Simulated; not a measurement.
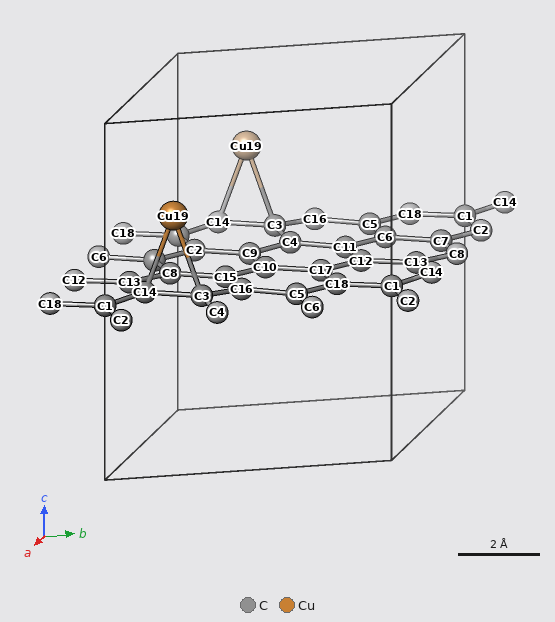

The input geometry (ball-and-stick view of the cell of the calculation, with the vacuum cut short, seen slightly off an axis; neighbours outside the cell are drawn fainter; atoms are numbered from 1 in the order of the input). An atom can appear more than once, as a periodic image.

**Nudged elastic band, with input and output: CuC18 (part 1 of 3)**

The run: nudged elastic band of CuC18 (slab, 19 atoms in the cell). Method and program: DFT PBE, scalar-relativistic, plane waves, PAW, spin-polarised.

The run did not end well. It belongs to a series of runs on one base structure; here: band between the two ends. Figures and captions count atoms from 1; the log counts them from 0 in places.

**Output**
```
Warning: neb: disabling space-group detection — the band's intermediate images generally break the endpoint symmetry, so no spatial operation reduces the k-mesh or symmetrises the density, except that a semilocal band can use its path's symmetry ahead of convergence; time reversal is kept, so that k and −k are solved as one point where they differ and the mesh holds both, and exact exchange and, on two spinor components, a DFT+U term hold to it where the run has them: on two components no moment then forms, and a state that bears one, which a typed moment (crystal.atoms[].spin; refused beside efield: under a hybrid functional) reaches, can lie lower, under hf by electronvolts; crystal.symmetry.detect: false (a key that needs symmetry detection or time reversal refuses this as the deck is read) with time_reversal: false beside it drops time reversal too
Engine: dft, x86_64-unknown-linux-gnu
Pseudopotentials: kind: paw
Pseudopotential: C, paw, valence charge 4, recommended cutoff 420 eV (normal), C.paw
Pseudopotential: Cu, paw, valence charge 19, recommended cutoff 420 eV (normal), Cu.paw
Functional definition: PBE
  parameter kappa = 0.804
  parameter beta = 0.06672455060314922
  exchange = pbe_x(kappa = kappa, mu = beta*pi^2/3)
  correlation = pbe_c(beta = beta)
parallel-image band execution: 2 concurrent image workers
NEB image 0
Crystal: 19 atoms, lattice volume = 568.775 Å³
Basis set: ecut = 420 eV, 11177 PW (Γ), exchange–correlation on 100×100×162 points (8 copies of the dense FFT grid, shifted against one another)
Bands: 65, of which v1, the nominal top of the filled ones, is band 46 counted from 1 (45 counted from 0)
Symmetry: 1 space group operations
k-points: 4
Non-local potential: C, projectors of the file, l = 0: 2, l = 1: 2, l = 2: 1
Non-local potential: Cu, projectors of the file, l = 0: 3, l = 1: 2, l = 2: 3, l = 3: 1
PAW form: soft (Blöchl's): semilocal exchange-correlation on the pseudo side does not see the compensation charge
PAW one-centre angular grid: C, 110 points (default); XC on 64 Gauss nodes
PAW one-centre angular grid: Cu, 590 points (default); XC on 64 Gauss nodes
Initial density: superposition of atomic densities (neutral atoms: chi_scale 0, normalization atom)
Starting moments: Σ|m| = 0.06 μB on 1 of 19 sites
Initial wavefunctions: pseudopotential atomic-orbital guess
Functional: x = pbe(κ = 0.804, μ = 0.2195149727645171), c = pbe(β = 0.06672455060314922)
SCF iter   1: F=—  HF=-11157.663622 eV  |F-HF|=—  |Δ(HF+E_count)|=         —  Δρ=1.51e-1 (↑1.25e-1 ↓1.51e-1)  dr2=5.65e2  dr2_m=1.04e0  M=0.732 μB ∫|m|=0.771 μB  β_m=1.00  ethr=3.10e-3  ⟨swp⟩=10.0  Hψ=2555  notcnv=0  defer=42
preconditioner: auto → LDOS  [metal: Δε(μ)=0.013 eV  Ē_g=14.728 eV  σ=0.050 eV  W_gap=0.15  n_scr=84 (ndim 8)  ℏωp=14.1 eV  f_vac=0.617  D(μ)=27.26/eV (n_scr^D=250)]
spin=Collinear: LDOS preconditioning applied to the charge; magnetization (m = ρ↑ − ρ↓) channel mixes plain (no charge-response kernel on spin).
SCF iter   2: F=—  HF=-11143.690444 eV  |F-HF|=—  |Δ(HF+E_count)|=    1.40e1  Δρ=5.00e-2 (↑3.60e-2 ↓5.00e-2)  dr2=5.27e1  dr2_m=3.93e-1  M=1.229 μB ∫|m|=1.260 μB  β_m=1.00  ethr=3.10e-3  ⟨swp⟩=5.2  Hψ=1153  notcnv=0  defer=81
SCF iter   3: F=—  HF=-11139.377048 eV  |F-HF|=—  |Δ(HF+E_count)|=    4.31e0  Δρ=3.70e-2 (↑3.70e-2 ↓3.23e-2)  dr2=2.59e1  dr2_m=5.15e-2  M=1.479 μB ∫|m|=1.524 μB  β_m=0.30  ethr=3.10e-3  ⟨swp⟩=2.9  Hψ=1018  notcnv=0  defer=102
SCF iter   4: F=—  HF=-11137.809177 eV  |F-HF|=—  |Δ(HF+E_count)|=    1.57e0  Δρ=2.65e-2 (↑2.65e-2 ↓1.92e-2)  dr2=2.62e0  dr2_m=2.48e0  M=0.000 μB ∫|m|=0.145 μB  β_m=0.30  ethr=3.10e-3  ⟨swp⟩=3.9  Hψ=1013  notcnv=0  defer=107
SCF iter   5: F=—  HF=-11138.006646 eV  |F-HF|=—  |Δ(HF+E_count)|=   1.97e-1  Δρ=2.21e-2 (↑2.21e-2 ↓1.03e-2)  dr2=1.53e0  dr2_m=1.24e0  M=0.132 μB ∫|m|=0.185 μB  β_m=0.30  ethr=2.88e-3  ⟨swp⟩=3.2  Hψ=662  notcnv=0  defer=104
SCF iter   6: F=—  HF=-11138.330601 eV  |F-HF|=—  |Δ(HF+E_count)|=   3.24e-1  Δρ=1.75e-2 (↑1.75e-2 ↓5.13e-3)  dr2=8.32e-1  dr2_m=5.99e-1  M=0.545 μB ∫|m|=0.562 μB  β_m=0.30  ethr=1.68e-3  ⟨swp⟩=2.4  Hψ=459  notcnv=0  defer=104
SCF iter   7: F=—  HF=-11138.426912 eV  |F-HF|=—  |Δ(HF+E_count)|=   9.63e-2  Δρ=1.23e-2 (↑1.23e-2 ↓5.09e-3)  dr2=8.03e-1  dr2_m=3.65e-1  M=0.140 μB ∫|m|=0.199 μB  β_m=0.30  ethr=9.15e-4  ⟨swp⟩=2.6  Hψ=685  notcnv=0  defer=104
SCF iter   8: F=—  HF=-11138.533785 eV  |F-HF|=—  |Δ(HF+E_count)|=   1.07e-1  Δρ=8.90e-3 (↑8.90e-3 ↓2.91e-3)  dr2=2.06e-1  dr2_m=1.78e-1  M=0.382 μB ∫|m|=0.418 μB  β_m=0.30  ethr=8.82e-4  ⟨swp⟩=2.9  Hψ=474  notcnv=0  defer=104
SCF iter   9: F=—  HF=-11138.544558 eV  |F-HF|=—  |Δ(HF+E_count)|=   1.08e-2  Δρ=6.26e-3 (↑6.26e-3 ↓2.54e-3)  dr2=1.68e-1  dr2_m=9.65e-2  M=0.309 μB ∫|m|=0.354 μB  β_m=0.30  ethr=2.26e-4  ⟨swp⟩=3.4  Hψ=681  notcnv=0  defer=104
SCF iter  10: F=—  HF=-11138.551174 eV  |F-HF|=—  |Δ(HF+E_count)|=   6.62e-3  Δρ=4.47e-3 (↑4.47e-3 ↓1.78e-3)  dr2=4.27e-2  dr2_m=4.97e-2  M=0.455 μB ∫|m|=0.500 μB  β_m=1.00  ethr=1.85e-4  ⟨swp⟩=2.1  Hψ=465  notcnv=0  defer=104
SCF iter  11: F=—  HF=-11138.563742 eV  |F-HF|=—  |Δ(HF+E_count)|=   1.26e-2  Δρ=1.25e-3 (↑1.25e-3 ↓5.34e-4)  dr2=5.73e-2  dr2_m=2.19e-3  M=0.574 μB ∫|m|=0.644 μB  β_m=1.00  ethr=4.69e-5  ⟨swp⟩=3.0  Hψ=873  notcnv=0  defer=104
SCF iter  12: F=—  HF=-11138.564012 eV  |F-HF|=—  |Δ(HF+E_count)|=   2.71e-4  Δρ=8.67e-4 (↑8.67e-4 ↓4.47e-4)  dr2=4.87e-2  dr2_m=6.22e-4  M=0.605 μB ∫|m|=0.690 μB  β_m=1.00  ethr=4.69e-5  ⟨swp⟩=2.2  Hψ=657  notcnv=0  defer=104
SCF iter  13: F=—  HF=-11138.564088 eV  |F-HF|=—  |Δ(HF+E_count)|=   7.62e-5  Δρ=5.26e-4 (↑3.83e-4 ↓5.26e-4)  dr2=2.41e-3  dr2_m=6.63e-4  M=0.497 μB ∫|m|=0.619 μB  β_m=0.30  ethr=4.69e-5  ⟨swp⟩=2.2  Hψ=498  notcnv=0  defer=104
SCF iter  14: F=—  HF=-11138.564870 eV  |F-HF|=—  |Δ(HF+E_count)|=   7.82e-4  Δρ=3.80e-4 (↑3.80e-4 ↓3.23e-4)  dr2=8.09e-4  dr2_m=5.05e-4  M=0.483 μB ∫|m|=0.605 μB  β_m=0.30  ethr=2.65e-6  ⟨swp⟩=2.2  Hψ=701  notcnv=0  defer=104
SCF iter  15: F=—  HF=-11138.566666 eV  |F-HF|=—  |Δ(HF+E_count)|=   1.80e-3  Δρ=4.60e-4 (↑4.60e-4 ↓2.69e-4)  dr2=4.38e-3  dr2_m=5.31e-4  M=0.456 μB ∫|m|=0.580 μB  β_m=0.30  ethr=8.89e-7  ⟨swp⟩=2.6  Hψ=749  notcnv=0  defer=104
SCF iter  16: F=—  HF=-11138.566873 eV  |F-HF|=—  |Δ(HF+E_count)|=   2.07e-4  Δρ=1.76e-4 (↑1.74e-4 ↓1.76e-4)  dr2=1.64e-4  dr2_m=1.44e-4  M=0.475 μB ∫|m|=0.598 μB  β_m=0.30  ethr=8.89e-7  ⟨swp⟩=2.1  Hψ=692  notcnv=0  defer=104
Mixer restart at iter 16: flushing history
spin-set hold released at iteration 16 (site moments' squared step at or under half its running peak, from the soft ceiling on): the magnetisation degrees of freedom join the quasi-Newton model from the next iteration; the mixer history was flushed
SCF iter  17: F=—  HF=-11138.567105 eV  |F-HF|=—  |Δ(HF+E_count)|=   2.33e-4  Δρ=1.86e-4 (↑1.86e-4 ↓1.33e-4)  dr2=4.82e-4  dr2_m=1.14e-4  M=0.467 μB ∫|m|=0.592 μB  β_m=0.65  ethr=1.81e-7  ⟨swp⟩=2.0  Hψ=472  notcnv=0  defer=104
SCF iter  18: F=—  HF=-11138.567350 eV  |F-HF|=—  |Δ(HF+E_count)|=   2.45e-4  Δρ=2.06e-4 (↑2.06e-4 ↓8.99e-5)  dr2=1.69e-3  dr2_m=6.72e-5  M=0.453 μB ∫|m|=0.580 μB  β_m=0.82  ethr=1.81e-7  ⟨swp⟩=2.0  Hψ=647  notcnv=0  defer=104
SCF iter  19: F=—  HF=-11138.567410 eV  |F-HF|=—  |Δ(HF+E_count)|=   5.94e-5  Δρ=2.13e-4 (↑2.13e-4 ↓9.68e-5)  dr2=2.72e-3  dr2_m=3.26e-5  M=0.444 μB ∫|m|=0.571 μB  β_m=0.91  ethr=1.81e-7  ⟨swp⟩=2.0  Hψ=483  notcnv=0  defer=104
SCF iter  20: F=—  HF=-11138.567336 eV  |F-HF|=—  |Δ(HF+E_count)|=   7.40e-5  Δρ=3.01e-4 (↑2.68e-4 ↓3.01e-4)  dr2=1.06e-3  dr2_m=1.14e-5  M=0.455 μB ∫|m|=0.578 μB  β_m=0.69  ethr=1.81e-7  ⟨swp⟩=3.0  Hψ=821  notcnv=0  defer=104
SCF iter  21: F=—  HF=-11138.567216 eV  |F-HF|=—  |Δ(HF+E_count)|=   1.20e-4  Δρ=2.41e-4 (↑2.41e-4 ↓1.98e-4)  dr2=6.74e-4  dr2_m=5.56e-5  M=0.469 μB ∫|m|=0.589 μB  β_m=0.53  ethr=1.81e-7  ⟨swp⟩=3.0  Hψ=848  notcnv=0  defer=104
SCF iter  22: F=—  HF=-11138.567263 eV  |F-HF|=—  |Δ(HF+E_count)|=   4.65e-5  Δρ=1.25e-4 (↑1.25e-4 ↓8.04e-5)  dr2=2.24e-4  dr2_m=2.10e-5  M=0.471 μB ∫|m|=0.594 μB  β_m=0.77  ethr=1.81e-7  ⟨swp⟩=2.0  Hψ=872  notcnv=0  defer=104
SCF iter  23: F=—  HF=-11138.567291 eV  |F-HF|=—  |Δ(HF+E_count)|=   2.81e-5  Δρ=2.54e-5 (↑2.54e-5 ↓1.67e-5)  dr2=8.53e-6  dr2_m=6.30e-7  M=0.469 μB ∫|m|=0.596 μB  β_m=0.73  ethr=1.81e-7  ⟨swp⟩=2.0  Hψ=607  notcnv=0  defer=104
SCF iter  24: F=—  HF=-11138.567332 eV  |F-HF|=—  |Δ(HF+E_count)|=   4.16e-5  Δρ=3.70e-6 (↑3.70e-6 ↓1.74e-6)  dr2=5.17e-7  dr2_m=1.17e-8  M=0.468 μB ∫|m|=0.596 μB  β_m=0.78  ethr=9.37e-9  ⟨swp⟩=2.5  Hψ=851  notcnv=0  defer=104
SCF iter  25: F=—  HF=-11138.567333 eV  |F-HF|=—  |Δ(HF+E_count)|=   4.50e-7  Δρ=3.56e-6 (↑3.56e-6 ↓1.47e-6)  dr2=4.83e-7  dr2_m=1.65e-8  M=0.468 μB ∫|m|=0.596 μB  β_m=0.89  ethr=5.68e-10  ⟨swp⟩=2.1  Hψ=489  notcnv=0  defer=104
iter 26 did not close the SCF: its close was put off for a magnetic moment that had not settled (scf_convergence_deferred on its scf_iter line)
SCF iter  26: F=-11138.567333 eV  HF=-11138.567333 eV  |F-HF|=1.84e-8  |Δ(HF+E_count)|=   9.68e-8  Δρ=8.33e-7 (↑8.33e-7 ↓5.45e-7)  dr2=2.79e-8  dr2_m=5.28e-10  M=0.468 μB ∫|m|=0.596 μB  β_m=0.76  ethr=1.10e-10  ⟨swp⟩=3.0  Hψ=1526  notcnv=0
SCF iter  27: F=-11138.567333 eV  HF=-11138.567333 eV  |F-HF|=9.46e-11  |Δ(HF+E_count)|=   1.55e-9  Δρ=1.68e-7 (↑1.58e-7 ↓1.68e-7)  dr2=3.90e-10  dr2_m=6.72e-11  M=0.468 μB ∫|m|=0.596 μB  ethr=3.06e-11  ⟨swp⟩=1.9  Hψ=1275  notcnv=0
SCF 1 converged in 27 iterations: F = -11138.567333 eV  dr2 = 3.90e-10
[...]
  greatest PAW one-centre occupation: 1.000 electrons in one spin orbital (limit 2), on the Cu atom at site 18 (counted from 0), in its partial waves of l = 0
NSCF: frozen V_eff on 4 k-points
NEB image 6
preconditioner: auto → LDOS  [metal: Δε(μ)=0.079 eV  Ē_g=14.744 eV  σ=0.050 eV  W_gap=0.49  n_scr=84 (ndim 8)  ℏωp=14.1 eV  f_vac=0.614  D(μ)=29.10/eV (n_scr^D=286)]
spin=Collinear: LDOS preconditioning applied to the charge; magnetization (m = ρ↑ − ρ↓) channel mixes plain (no charge-response kernel on spin).
Mixer restart at iter 14: flushing history
spin-set hold released at iteration 14 (site moments contracting): the magnetisation degrees of freedom join the quasi-Newton model from the next iteration; the mixer history was flushed
NSCF: frozen V_eff on 4 k-points
NEB end point (image 0): max|allowed force component| = 1.655e-2 eV/Å (the criterion of neb.relax_end_points is 1.000e-2)
NEB end point (image 6): max|allowed force component| = 1.203e-2 eV/Å (the criterion of neb.relax_end_points is 1.000e-2)
NEB image 1
preconditioner: auto → LDOS  [metal: Δε(μ)=0.009 eV  Ē_g=14.701 eV  σ=0.050 eV  W_gap=0.10  n_scr=84 (ndim 8)  ℏωp=14.1 eV  f_vac=0.612  D(μ)=31.53/eV (n_scr^D=312)]
spin=Collinear: LDOS preconditioning applied to the charge; magnetization (m = ρ↑ − ρ↓) channel mixes plain (no charge-response kernel on spin).
Mixer restart at iter 19: flushing history
spin-set hold released at iteration 19 (site moments' squared step at or under half its running peak, from the soft ceiling on): the magnetisation degrees of freedom join the quasi-Newton model from the next iteration; the mixer history was flushed
NEB image 2
preconditioner: auto → LDOS  [metal: Δε(μ)=0.014 eV  Ē_g=14.258 eV  σ=0.050 eV  W_gap=0.16  n_scr=84 (ndim 8)  ℏωp=13.9 eV  f_vac=0.610  D(μ)=39.47/eV (n_scr^D=402)]
spin=Collinear: LDOS preconditioning applied to the charge; magnetization (m = ρ↑ − ρ↓) channel mixes plain (no charge-response kernel on spin).
preconditioner: auto → Resta (q_TF=auto, 2.010 Å⁻¹)  ε∞=2.0  [insulator: Δε(μ)=0.063 eV  Ē_g=13.994 eV  σ=0.050 eV  W_gap=0.63  n_scr=84 (ndim 8)  ℏωp=14.2 eV  f_vac=0.606  D(μ)=6.64/eV (n_scr^D=34)  ε∞_Penn≈2.0  vacuum switching on, ρ_ref=1.4e-2 e/Å³]
spin=Collinear: Resta preconditioning applied to the charge; magnetization (m = ρ↑ − ρ↓) channel mixes plain (no charge-response kernel on spin).
Mixer restart at iter 8: flushing history
spin-set hold released at iteration 8 (site moments contracting): the magnetisation degrees of freedom join the quasi-Newton model from the next iteration; the mixer history was flushed
The SCF converged. Along the directions that its mixing steps explored, a Ritz value of the dielectric operator 1 − χ₀K read negative at each of the last 4 readings (its real part and the size of its imaginary part sum to between -0.38 and -0.37).
NEB image 3
preconditioner: auto → LDOS  [metal: Δε(μ)=0.009 eV  Ē_g=14.232 eV  σ=0.050 eV  W_gap=0.10  n_scr=84 (ndim 8)  ℏωp=13.9 eV  f_vac=0.609  D(μ)=43.49/eV (n_scr^D=524)]
spin=Collinear: LDOS preconditioning applied to the charge; magnetization (m = ρ↑ − ρ↓) channel mixes plain (no charge-response kernel on spin).
Mixer restart at iter 12: flushing history
spin-set hold released at iteration 12 (site moments contracting): the magnetisation degrees of freedom join the quasi-Newton model from the next iteration; the mixer history was flushed
at 4 of the mixer's solves, the last at iteration 55, it left a direction of its history that read negative out of its fit and stepped the other way along it
```

The PBE path search behind this (19 atoms in its input) lasted 5.1 min of wall time on 2 threads of AMD EPYC 9R45 (Zen 5), with a peak memory of 2 GiB. Launch command: `dft run input.yaml --threads 2 --pin off --max-ram 5120MiB --backend cpu --events-out ev --progress --plain --runs-dir out`. The host was shared, and the program was a development build.
